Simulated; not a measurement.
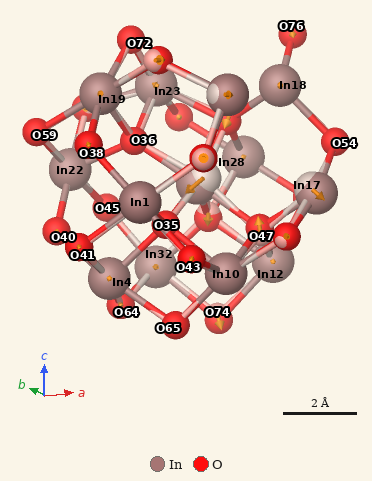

A relaxation of a defect cell of composition In32O46 (cell charge +2). The starting structure is drawn faded, the final one solid; orange arrows show the displacements, magnified 3 times.

A ball-and-stick model of the atoms within 5.0 Å of the atom that moves most (axes of the cell of the calculation (origin shifted)), seen slightly off an axis.

All numbers below come from DFT, PBEsol, PAW, plane waves. (plane-wave cutoff 420 eV; k-point mesh 1 × 1 × 1; mesh shifted by (0.25, 0.25, 0.25); collinear spin; atoms relaxed in a fixed cell; force threshold 0.03 eV/Å; at most 80 steps)

What happened in the run?

The energy falls by 1.709 eV per cell of the calculation in 5 geometry steps. Largest force component: 1.4 eV/Å at the start, 0.018 eV/Å at the end. An In atom moves most: 0.25 Å roughly along [−1 1 −1]. Largest moves by element: In 0.25 Å, O 0.17 Å. The cell doesn't change. Among the contacts that change: In–O 2.268 → 2.392 Å, In–O 2.177 → 2.281 Å, In–O 2.145 → 2.244 Å, In–O 2.128 → 2.222 Å. Bond angles that change, for instance: In–O–In 99.5° → 117.0°, In–O–In 101.6° → 111.3°, O–In–O 99.3° → 107.8°. The program noted that the starting moments weren't kept. Cost: 12 s on 1 × NVIDIA GB300 Max-Q with 8 threads of Arm Neoverse-V2, peak memory 2.2 GiB.

Limits of the set-up: the cell is charged, on a uniform background, and energies carry no finite-size correction.
